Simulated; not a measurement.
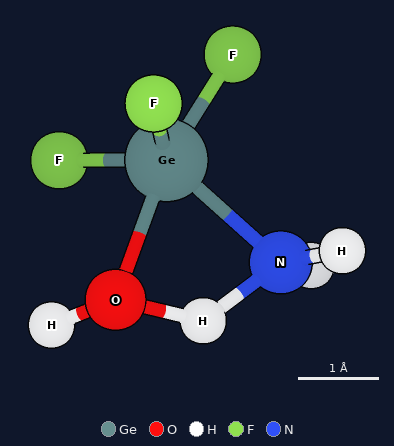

The starting structure (ball-and-stick view, seen at a tilt). Sticks mark near contacts.

# GeNH₄OF₃: molecular dynamics (part 1 of 5)

The run: molecular dynamics of GeNH₄OF₃. Method and program: RKS PBE0-D4/def2-SVP.

It belongs to a series of runs on one base structure; here: dynamics from the highest image of the converged band.

## Input file
```yaml
crystal:
  periodic: [false, false, false]
  atoms:
    - { symbol: Ge, position_ang: [0.209026, -0.327997, 0.027861] }
    - { symbol: O, position_ang: [0.39116, 0.199192, 1.927534] }
    - { symbol: H, position_ang: [-0.42351, 0.53141, 2.324899] }
    - { symbol: F, position_ang: [1.382266, 0.82782, -0.46299] }
    - { symbol: F, position_ang: [-1.459491, 0.126016, 0.135371] }
    - { symbol: F, position_ang: [0.050868, -1.158367, -1.496517] }
    - { symbol: "N", position_ang: [0.865051, -1.859661, 1.016158] }
    - { symbol: H, position_ang: [0.314856, -2.707623, 0.882775] }
    - { symbol: H, position_ang: [1.84151, -2.079519, 0.815436] }
    - { symbol: H, position_ang: [0.641063, -1.001369, 1.94447] }
basis:
  gaussian: { orbitals: def2-SVP }
hamiltonian:
  xc: pbe0
  dispersion: d4
md:
  timestep: 0.5
  n_steps: 200
  ensemble: nve
  temperature: 100.0
  initial_velocities: maxwell_boltzmann
  seed: 3852
```

Hardware: 4 threads of Arm Neoverse V1, 24 GiB of memory available, shared host.

Launched with:
```bash
dft run input.yaml --threads 4 --pin off --max-ram 5120MiB --backend cpu --events-out ev --progress --plain --runs-dir out
```

## The program's output
```
Engine: dft, aarch64-unknown-linux-gnu
Functional definition: PBE0
  parameter a = 0.25
  parameter kappa = 0.804
  parameter beta = 0.06672455060314922
  exchange = (1 - a)*pbe_x(kappa = kappa, mu = beta*pi^2/3) + a*exact_x
  correlation = pbe_c(beta = beta)
1273 factors; integrals over basis functions are off by at most 3.7e-4 eV
mean field evaluation 1: about -68230.0219 eV, gradient 7.5e1 eV
mean field evaluation 2: about -68222.5561 eV, gradient 1.0e2 eV
mean field evaluation 4: about -68239.1766 eV, gradient 2.9e0 eV
mean field evaluation 8: about -68239.2194 eV, gradient 1.0e-1 eV
mean field -68239.21938858 eV, -2507.7450583261 hartree, gradient 4.8e-5 eV, S^2 0.000000; 0 other end points of the search recorded, 0 dependent functions left out
the calculation of the forces begins
reference -68239.21941150 eV, -2507.7450591685 hartree; 39, 39 occupied and 83, 83 virtual orbitals, 1273 factors
md step     0: t =     0.00 fs  T =   100.0 K  F+E_penalty+E_count = -68239.38350231 eV  E_kin = 0.103408 eV  conserved = -68239.28009431 eV  (25 SCF iters)
these checks for a lower state are left out or cut short: starts, cluster_reference, orbital_swaps, neighbouring_geometries, increment
1273 factors; integrals over basis functions are off by at most 3.6e-4 eV
mean field evaluation 16: about -68239.1899 eV, gradient 6.3e-1 eV
mean field -68239.21825389 eV, -2507.7450166269 hartree, gradient 1.8e-5 eV, S^2 0.000000; 0 other end points of the search recorded, 0 dependent functions left out
the calculation of the forces begins
reference -68239.21827681 eV, -2507.7450174694 hartree; 39, 39 occupied and 83, 83 virtual orbitals, 1273 factors
md step     1: t =     0.50 fs  T =    98.9 K  F+E_penalty+E_count = -68239.38233258 eV  E_kin = 0.102258 eV  conserved = -68239.28007492 eV  (30 SCF iters)
[... from here on the SCF iterations and repeated set-up lines of each step are left out, up to the last step ...]
md step     2: t =     1.00 fs  T =    95.9 K  F+E_penalty+E_count = -68239.37921681 eV  E_kin = 0.099191 eV  conserved = -68239.28002602 eV  (24 SCF iters)
md step     3: t =     1.50 fs  T =    91.8 K  F+E_penalty+E_count = -68239.37491167 eV  E_kin = 0.094942 eV  conserved = -68239.27996952 eV  (25 SCF iters)
md step     4: t =     2.00 fs  T =    87.4 K  F+E_penalty+E_count = -68239.37029548 eV  E_kin = 0.090366 eV  conserved = -68239.27992948 eV  (25 SCF iters)
md step     5: t =     2.50 fs  T =    83.2 K  F+E_penalty+E_count = -68239.36599732 eV  E_kin = 0.086078 eV  conserved = -68239.27991946 eV  (24 SCF iters)
md step     6: t =     3.00 fs  T =    79.5 K  F+E_penalty+E_count = -68239.36218520 eV  E_kin = 0.082249 eV  conserved = -68239.27993653 eV  (25 SCF iters)
md step     7: t =     3.50 fs  T =    76.1 K  F+E_penalty+E_count = -68239.35861283 eV  E_kin = 0.078650 eV  conserved = -68239.27996321 eV  (25 SCF iters)
md step     8: t =     4.00 fs  T =    72.4 K  F+E_penalty+E_count = -68239.35488323 eV  E_kin = 0.074905 eV  conserved = -68239.27997871 eV  (25 SCF iters)
md step     9: t =     4.50 fs  T =    68.5 K  F+E_penalty+E_count = -68239.35076947 eV  E_kin = 0.070800 eV  conserved = -68239.27996944 eV  (25 SCF iters)
md step    10: t =     5.00 fs  T =    64.3 K  F+E_penalty+E_count = -68239.34642668 eV  E_kin = 0.066491 eV  conserved = -68239.27993546 eV  (25 SCF iters)
md step    11: t =     5.50 fs  T =    60.5 K  F+E_penalty+E_count = -68239.34239888 eV  E_kin = 0.062511 eV  conserved = -68239.27988768 eV  (25 SCF iters)
md step    12: t =     6.00 fs  T =    57.6 K  F+E_penalty+E_count = -68239.33943681 eV  E_kin = 0.059591 eV  conserved = -68239.27984533 eV  (25 SCF iters)
md step    13: t =     6.50 fs  T =    56.5 K  F+E_penalty+E_count = -68239.33820384 eV  E_kin = 0.058378 eV  conserved = -68239.27982581 eV  (25 SCF iters)
md step    14: t =     7.00 fs  T =    57.2 K  F+E_penalty+E_count = -68239.33900396 eV  E_kin = 0.059166 eV  conserved = -68239.27983801 eV  (24 SCF iters)
md step    15: t =     7.50 fs  T =    59.7 K  F+E_penalty+E_count = -68239.34164657 eV  E_kin = 0.061769 eV  conserved = -68239.27987751 eV  (25 SCF iters)
md step    16: t =     8.00 fs  T =    63.4 K  F+E_penalty+E_count = -68239.34551939 eV  E_kin = 0.065592 eV  conserved = -68239.27992779 eV  (25 SCF iters)
md step    17: t =     8.50 fs  T =    67.6 K  F+E_penalty+E_count = -68239.34985175 eV  E_kin = 0.069886 eV  conserved = -68239.27996608 eV  (24 SCF iters)
md step    18: t =     9.00 fs  T =    71.6 K  F+E_penalty+E_count = -68239.35406228 eV  E_kin = 0.074087 eV  conserved = -68239.27997553 eV  (31 SCF iters)
md step    19: t =     9.50 fs  T =    75.5 K  F+E_penalty+E_count = -68239.35802208 eV  E_kin = 0.078069 eV  conserved = -68239.27995312 eV  (28 SCF iters)
md step    20: t =    10.00 fs  T =    79.5 K  F+E_penalty+E_count = -68239.36209935 eV  E_kin = 0.082187 eV  conserved = -68239.27991218 eV  (31 SCF iters)
md step    21: t =    10.50 fs  T =    84.2 K  F+E_penalty+E_count = -68239.36695336 eV  E_kin = 0.087078 eV  conserved = -68239.27987554 eV  (31 SCF iters)
md step    22: t =    11.00 fs  T =    90.2 K  F+E_penalty+E_count = -68239.37318426 eV  E_kin = 0.093321 eV  conserved = -68239.27986339 eV  (31 SCF iters)
md step    23: t =    11.50 fs  T =    97.8 K  F+E_penalty+E_count = -68239.38102365 eV  E_kin = 0.101140 eV  conserved = -68239.27988328 eV  (31 SCF iters)
md step    24: t =    12.00 fs  T =   106.7 K  F+E_penalty+E_count = -68239.39021817 eV  E_kin = 0.110291 eV  conserved = -68239.27992752 eV  (31 SCF iters)
md step    25: t =    12.50 fs  T =   116.2 K  F+E_penalty+E_count = -68239.40014184 eV  E_kin = 0.120161 eV  conserved = -68239.27998127 eV  (31 SCF iters)
md step    26: t =    13.00 fs  T =   125.7 K  F+E_penalty+E_count = -68239.41004208 eV  E_kin = 0.130014 eV  conserved = -68239.28002768 eV  (31 SCF iters)
md step    27: t =    13.50 fs  T =   134.7 K  F+E_penalty+E_count = -68239.41930090 eV  E_kin = 0.139245 eV  conserved = -68239.28005575 eV  (31 SCF iters)
md step    28: t =    14.00 fs  T =   142.7 K  F+E_penalty+E_count = -68239.42761041 eV  E_kin = 0.147549 eV  conserved = -68239.28006134 eV  (31 SCF iters)
md step    29: t =    14.50 fs  T =   149.9 K  F+E_penalty+E_count = -68239.43503760 eV  E_kin = 0.154993 eV  conserved = -68239.28004502 eV  (31 SCF iters)
md step    30: t =    15.00 fs  T =   156.6 K  F+E_penalty+E_count = -68239.44199745 eV  E_kin = 0.161985 eV  conserved = -68239.28001203 eV  (31 SCF iters)
md step    31: t =    15.50 fs  T =   163.6 K  F+E_penalty+E_count = -68239.44915236 eV  E_kin = 0.169181 eV  conserved = -68239.27997154 eV  (31 SCF iters)
md step    32: t =    16.00 fs  T =   171.5 K  F+E_penalty+E_count = -68239.45725193 eV  E_kin = 0.177316 eV  conserved = -68239.27993592 eV  (31 SCF iters)
md step    33: t =    16.50 fs  T =   180.8 K  F+E_penalty+E_count = -68239.46692799 eV  E_kin = 0.187009 eV  conserved = -68239.27991881 eV  (31 SCF iters)
md step    34: t =    17.00 fs  T =   192.0 K  F+E_penalty+E_count = -68239.47848696 eV  E_kin = 0.198557 eV  conserved = -68239.27993015 eV  (31 SCF iters)
md step    35: t =    17.50 fs  T =   204.8 K  F+E_penalty+E_count = -68239.49177497 eV  E_kin = 0.211806 eV  conserved = -68239.27996913 eV  (31 SCF iters)
md step    36: t =    18.00 fs  T =   218.7 K  F+E_penalty+E_count = -68239.50619618 eV  E_kin = 0.226171 eV  conserved = -68239.28002538 eV  (31 SCF iters)
md step    37: t =    18.50 fs  T =   232.9 K  F+E_penalty+E_count = -68239.52088743 eV  E_kin = 0.240805 eV  conserved = -68239.28008208 eV  (30 SCF iters)
md step    38: t =    19.00 fs  T =   246.5 K  F+E_penalty+E_count = -68239.53497985 eV  E_kin = 0.254856 eV  conserved = -68239.28012421 eV  (28 SCF iters)
md step    39: t =    19.50 fs  T =   258.9 K  F+E_penalty+E_count = -68239.54783180 eV  E_kin = 0.267689 eV  conserved = -68239.28014319 eV  (31 SCF iters)
md step    40: t =    20.00 fs  T =   269.8 K  F+E_penalty+E_count = -68239.55916464 eV  E_kin = 0.279027 eV  conserved = -68239.28013716 eV  (31 SCF iters)
md step    41: t =    20.50 fs  T =   279.5 K  F+E_penalty+E_count = -68239.56909928 eV  E_kin = 0.288991 eV  conserved = -68239.28010833 eV  (31 SCF iters)
md step    42: t =    21.00 fs  T =   288.2 K  F+E_penalty+E_count = -68239.57812267 eV  E_kin = 0.298060 eV  conserved = -68239.28006276 eV  (31 SCF iters)
md step    43: t =    21.50 fs  T =   296.9 K  F+E_penalty+E_count = -68239.58699043 eV  E_kin = 0.306979 eV  conserved = -68239.28001094 eV  (31 SCF iters)
md step    44: t =    22.00 fs  T =   306.2 K  F+E_penalty+E_count = -68239.59655691 eV  E_kin = 0.316590 eV  conserved = -68239.27996722 eV  (31 SCF iters)
md step    45: t =    22.50 fs  T =   316.8 K  F+E_penalty+E_count = -68239.60754188 eV  E_kin = 0.327595 eV  conserved = -68239.27994719 eV  (31 SCF iters)
md step    46: t =    23.00 fs  T =   329.1 K  F+E_penalty+E_count = -68239.62028257 eV  E_kin = 0.340321 eV  conserved = -68239.27996177 eV  (31 SCF iters)
md step    47: t =    23.50 fs  T =   342.9 K  F+E_penalty+E_count = -68239.63455938 eV  E_kin = 0.354545 eV  conserved = -68239.28001409 eV  (31 SCF iters)
md step    48: t =    24.00 fs  T =   357.3 K  F+E_penalty+E_count = -68239.64957405 eV  E_kin = 0.369483 eV  conserved = -68239.28009104 eV  (31 SCF iters)
md step    49: t =    24.50 fs  T =   371.3 K  F+E_penalty+E_count = -68239.66415372 eV  E_kin = 0.383987 eV  conserved = -68239.28016648 eV  (31 SCF iters)
md step    50: t =    25.00 fs  T =   383.9 K  F+E_penalty+E_count = -68239.67716261 eV  E_kin = 0.396956 eV  conserved = -68239.28020687 eV  (30 SCF iters)
md step    51: t =    25.50 fs  T =   394.4 K  F+E_penalty+E_count = -68239.68801865 eV  E_kin = 0.407833 eV  conserved = -68239.28018546 eV  (31 SCF iters)
md step    52: t =    26.00 fs  T =   403.3 K  F+E_penalty+E_count = -68239.69709416 eV  E_kin = 0.416994 eV  conserved = -68239.28009979 eV  (31 SCF iters)
md step    53: t =    26.50 fs  T =   411.7 K  F+E_penalty+E_count = -68239.70573452 eV  E_kin = 0.425753 eV  conserved = -68239.27998163 eV  (31 SCF iters)
md step    54: t =    27.00 fs  T =   421.5 K  F+E_penalty+E_count = -68239.71575037 eV  E_kin = 0.435861 eV  conserved = -68239.27988953 eV  (31 SCF iters)
md step    55: t =    27.50 fs  T =   433.9 K  F+E_penalty+E_count = -68239.72853314 eV  E_kin = 0.448657 eV  conserved = -68239.27987617 eV  (31 SCF iters)
md step    56: t =    28.00 fs  T =   449.0 K  F+E_penalty+E_count = -68239.74426659 eV  E_kin = 0.464311 eV  conserved = -68239.27995556 eV  (31 SCF iters)
md step    57: t =    28.50 fs  T =   465.8 K  F+E_penalty+E_count = -68239.76172612 eV  E_kin = 0.481634 eV  conserved = -68239.28009233 eV  (27 SCF iters)
md step    58: t =    29.00 fs  T =   482.2 K  F+E_penalty+E_count = -68239.77881296 eV  E_kin = 0.498588 eV  conserved = -68239.28022523 eV  (31 SCF iters)
md step    59: t =    29.50 fs  T =   496.3 K  F+E_penalty+E_count = -68239.79349045 eV  E_kin = 0.513190 eV  conserved = -68239.28030095 eV  (31 SCF iters)
md step    60: t =    30.00 fs  T =   507.0 K  F+E_penalty+E_count = -68239.80459665 eV  E_kin = 0.524296 eV  conserved = -68239.28030017 eV  (30 SCF iters)
md step    61: t =    30.50 fs  T =   514.4 K  F+E_penalty+E_count = -68239.81216053 eV  E_kin = 0.531923 eV  conserved = -68239.28023721 eV  (31 SCF iters)
md step    62: t =    31.00 fs  T =   519.3 K  F+E_penalty+E_count = -68239.81719378 eV  E_kin = 0.537048 eV  conserved = -68239.28014584 eV  (31 SCF iters)
md step    63: t =    31.50 fs  T =   523.3 K  F+E_penalty+E_count = -68239.82116067 eV  E_kin = 0.541097 eV  conserved = -68239.28006364 eV  (31 SCF iters)
md step    64: t =    32.00 fs  T =   527.4 K  F+E_penalty+E_count = -68239.82537848 eV  E_kin = 0.545359 eV  conserved = -68239.28001994 eV  (31 SCF iters)
md step    65: t =    32.50 fs  T =   532.4 K  F+E_penalty+E_count = -68239.83054157 eV  E_kin = 0.550512 eV  conserved = -68239.28002990 eV  (31 SCF iters, 3 dispersion substeps)
md step    66: t =    33.00 fs  T =   538.0 K  F+E_penalty+E_count = -68239.83647548 eV  E_kin = 0.556384 eV  conserved = -68239.28009185 eV  (31 SCF iters, 3 dispersion substeps)
md step    67: t =    33.50 fs  T =   543.5 K  F+E_penalty+E_count = -68239.84216819 eV  E_kin = 0.561981 eV  conserved = -68239.28018685 eV  (31 SCF iters, 3 dispersion substeps)
md step    68: t =    34.00 fs  T =   547.2 K  F+E_penalty+E_count = -68239.84608280 eV  E_kin = 0.565801 eV  conserved = -68239.28028143 eV  (30 SCF iters, 3 dispersion substeps)
md step    69: t =    34.50 fs  T =   547.7 K  F+E_penalty+E_count = -68239.84670215 eV  E_kin = 0.566368 eV  conserved = -68239.28033460 eV  (31 SCF iters, 3 dispersion substeps)
md step    70: t =    35.00 fs  T =   544.3 K  F+E_penalty+E_count = -68239.84317417 eV  E_kin = 0.562861 eV  conserved = -68239.28031333 eV  (30 SCF iters, 3 dispersion substeps)
md step    71: t =    35.50 fs  T =   537.3 K  F+E_penalty+E_count = -68239.83581946 eV  E_kin = 0.555609 eV  conserved = -68239.28021083 eV  (31 SCF iters, 3 dispersion substeps)
md step    72: t =    36.00 fs  T =   528.2 K  F+E_penalty+E_count = -68239.82621551 eV  E_kin = 0.546156 eV  conserved = -68239.28005964 eV  (31 SCF iters, 3 dispersion substeps)
md step    73: t =    36.50 fs  T =   519.1 K  F+E_penalty+E_count = -68239.81667890 eV  E_kin = 0.536755 eV  conserved = -68239.27992434 eV  (31 SCF iters, 3 dispersion substeps)
md step    74: t =    37.00 fs  T =   512.0 K  F+E_penalty+E_count = -68239.80928256 eV  E_kin = 0.529415 eV  conserved = -68239.27986759 eV  (30 SCF iters, 3 dispersion substeps)
md step    75: t =    37.50 fs  T =   507.7 K  F+E_penalty+E_count = -68239.80491627 eV  E_kin = 0.525006 eV  conserved = -68239.27991057 eV  (27 SCF iters, 3 dispersion substeps)
md step    76: t =    38.00 fs  T =   505.7 K  F+E_penalty+E_count = -68239.80297531 eV  E_kin = 0.522957 eV  conserved = -68239.28001848 eV  (29 SCF iters, 3 dispersion substeps)
md step    77: t =    38.50 fs  T =   504.6 K  F+E_penalty+E_count = -68239.80188135 eV  E_kin = 0.521756 eV  conserved = -68239.28012568 eV  (30 SCF iters, 3 dispersion substeps)
md step    78: t =    39.00 fs  T =   502.8 K  F+E_penalty+E_count = -68239.80006882 eV  E_kin = 0.519891 eV  conserved = -68239.28017753 eV  (30 SCF iters, 3 dispersion substeps)
md step    79: t =    39.50 fs  T =   499.6 K  F+E_penalty+E_count = -68239.79681649 eV  E_kin = 0.516660 eV  conserved = -68239.28015656 eV  (30 SCF iters, 3 dispersion substeps)
md step    80: t =    40.00 fs  T =   495.6 K  F+E_penalty+E_count = -68239.79252625 eV  E_kin = 0.512446 eV  conserved = -68239.28008031 eV  (30 SCF iters, 3 dispersion substeps)
md step    81: t =    40.50 fs  T =   491.7 K  F+E_penalty+E_count = -68239.78845892 eV  E_kin = 0.508475 eV  conserved = -68239.27998436 eV  (30 SCF iters, 3 dispersion substeps)
md step    82: t =    41.00 fs  T =   489.6 K  F+E_penalty+E_count = -68239.78618009 eV  E_kin = 0.506276 eV  conserved = -68239.27990451 eV  (29 SCF iters, 3 dispersion substeps)
md step    83: t =    41.50 fs  T =   490.4 K  F+E_penalty+E_count = -68239.78698451 eV  E_kin = 0.507118 eV  conserved = -68239.27986688 eV  (29 SCF iters, 3 dispersion substeps)
md step    84: t =    42.00 fs  T =   494.7 K  F+E_penalty+E_count = -68239.79146861 eV  E_kin = 0.511585 eV  conserved = -68239.27988395 eV  (30 SCF iters, 3 dispersion substeps)
md step    85: t =    42.50 fs  T =   502.3 K  F+E_penalty+E_count = -68239.79932989 eV  E_kin = 0.519378 eV  conserved = -68239.27995235 eV  (31 SCF iters, 3 dispersion substeps)
md step    86: t =    43.00 fs  T =   511.9 K  F+E_penalty+E_count = -68239.80942185 eV  E_kin = 0.529368 eV  conserved = -68239.28005401 eV  (31 SCF iters, 3 dispersion substeps)
md step    87: t =    43.50 fs  T =   522.1 K  F+E_penalty+E_count = -68239.82004888 eV  E_kin = 0.539889 eV  conserved = -68239.28015947 eV  (31 SCF iters, 3 dispersion substeps)
md step    88: t =    44.00 fs  T =   531.1 K  F+E_penalty+E_count = -68239.82944186 eV  E_kin = 0.549206 eV  conserved = -68239.28023581 eV  (31 SCF iters, 3 dispersion substeps)
md step    89: t =    44.50 fs  T =   537.7 K  F+E_penalty+E_count = -68239.83628943 eV  E_kin = 0.556034 eV  conserved = -68239.28025589 eV  (31 SCF iters, 3 dispersion substeps)
md step    90: t =    45.00 fs  T =   541.5 K  F+E_penalty+E_count = -68239.84014828 eV  E_kin = 0.559933 eV  conserved = -68239.28021552 eV  (31 SCF iters, 3 dispersion substeps)
md step    91: t =    45.50 fs  T =   542.9 K  F+E_penalty+E_count = -68239.84151393 eV  E_kin = 0.561374 eV  conserved = -68239.28014005 eV  (30 SCF iters, 3 dispersion substeps)
md step    92: t =    46.00 fs  T =   542.9 K  F+E_penalty+E_count = -68239.84144777 eV  E_kin = 0.561373 eV  conserved = -68239.28007509 eV  (29 SCF iters, 3 dispersion substeps)
md step    93: t =    46.50 fs  T =   542.4 K  F+E_penalty+E_count = -68239.84089965 eV  E_kin = 0.560839 eV  conserved = -68239.28006069 eV  (27 SCF iters, 3 dispersion substeps)
md step    94: t =    47.00 fs  T =   541.6 K  F+E_penalty+E_count = -68239.84011553 eV  E_kin = 0.560011 eV  conserved = -68239.28010424 eV  (30 SCF iters, 3 dispersion substeps)
md step    95: t =    47.50 fs  T =   539.9 K  F+E_penalty+E_count = -68239.83851937 eV  E_kin = 0.558344 eV  conserved = -68239.28017538 eV  (29 SCF iters, 3 dispersion substeps)
md step    96: t =    48.00 fs  T =   536.6 K  F+E_penalty+E_count = -68239.83513399 eV  E_kin = 0.554901 eV  conserved = -68239.28023274 eV  (30 SCF iters, 3 dispersion substeps)
md step    97: t =    48.50 fs  T =   530.9 K  F+E_penalty+E_count = -68239.82920651 eV  E_kin = 0.548961 eV  conserved = -68239.28024510 eV  (29 SCF iters)
md step    98: t =    49.00 fs  T =   522.6 K  F+E_penalty+E_count = -68239.82065749 eV  E_kin = 0.540450 eV  conserved = -68239.28020770 eV  (30 SCF iters)
md step    99: t =    49.50 fs  T =   512.5 K  F+E_penalty+E_count = -68239.81015143 eV  E_kin = 0.530015 eV  conserved = -68239.28013677 eV  (31 SCF iters)
md step   100: t =    50.00 fs  T =   501.7 K  F+E_penalty+E_count = -68239.79886013 eV  E_kin = 0.518805 eV  conserved = -68239.28005489 eV  (31 SCF iters)
md step   101: t =    50.50 fs  T =   491.4 K  F+E_penalty+E_count = -68239.78810380 eV  E_kin = 0.508120 eV  conserved = -68239.27998412 eV  (31 SCF iters)
md step   102: t =    51.00 fs  T =   482.6 K  F+E_penalty+E_count = -68239.77900849 eV  E_kin = 0.499069 eV  conserved = -68239.27993994 eV  (30 SCF iters)
md step   103: t =    51.50 fs  T =   476.1 K  F+E_penalty+E_count = -68239.77226082 eV  E_kin = 0.492330 eV  conserved = -68239.27993060 eV  (31 SCF iters)
md step   104: t =    52.00 fs  T =   471.9 K  F+E_penalty+E_count = -68239.76798030 eV  E_kin = 0.488023 eV  conserved = -68239.27995710 eV  (31 SCF iters)
md step   105: t =    52.50 fs  T =   469.7 K  F+E_penalty+E_count = -68239.76571428 eV  E_kin = 0.485702 eV  conserved = -68239.28001209 eV  (31 SCF iters)
md step   106: t =    53.00 fs  T =   468.5 K  F+E_penalty+E_count = -68239.76457185 eV  E_kin = 0.484494 eV  conserved = -68239.28007807 eV  (31 SCF iters)
md step   107: t =    53.50 fs  T =   467.5 K  F+E_penalty+E_count = -68239.76351757 eV  E_kin = 0.483390 eV  conserved = -68239.28012736 eV  (31 SCF iters)
md step   108: t =    54.00 fs  T =   465.8 K  F+E_penalty+E_count = -68239.76180090 eV  E_kin = 0.481668 eV  conserved = -68239.28013284 eV  (33 SCF iters)
md step   109: t =    54.50 fs  T =   463.5 K  F+E_penalty+E_count = -68239.75936298 eV  E_kin = 0.479278 eV  conserved = -68239.28008473 eV  (33 SCF iters)
md step   110: t =    55.00 fs  T =   461.2 K  F+E_penalty+E_count = -68239.75695944 eV  E_kin = 0.476954 eV  conserved = -68239.28000544 eV  (33 SCF iters)
md step   111: t =    55.50 fs  T =   460.2 K  F+E_penalty+E_count = -68239.75580248 eV  E_kin = 0.475860 eV  conserved = -68239.27994212 eV  (29 SCF iters)
```

The PBE0-D4/def2-SVP dynamics run behind this (10 atoms in its input) needed 7.8 min of wall time on 4 threads of Arm Neoverse V1. The machine was shared, so the time is rough. The program was a development build.
